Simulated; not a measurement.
# States layer by layer in Cs/Pt(100)

The density of states of Cs/Pt(100), projected onto the atoms of each layer (PBE, 6 × 6 k-points in the plane). Symbols along the top name the layers, the dashed line is the Fermi level. The brightest or darkest 1 % of values share one colour.

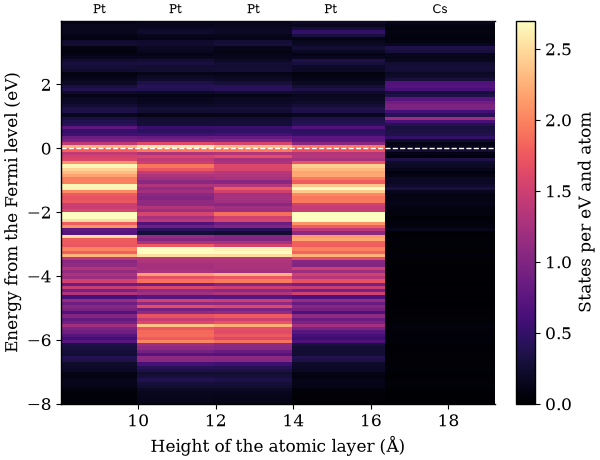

Within 1 eV of the Fermi level the Pt layer at 9.0 Å has the most states, 1.43 per eV and atom, and the Cs layer at 17.8 Å (one atom a cell, where full layers have four) the fewest, 0.29. There is one Cs atom to 30.7 Å² of surface. Cs sits on the upper face alone, in hollows; whether it would rather sit elsewhere isn't told here. The lower face is bare. Spin–orbit coupling is left out.

Values given without a source come from calculations.

Run time: 5.4 min on 4 threads of Arm Neoverse V1, shared host (relaxation of atoms and DOS, PBE, CsPt16, 17 atoms, k-mesh 6×6×1, cutoff 420 eV).
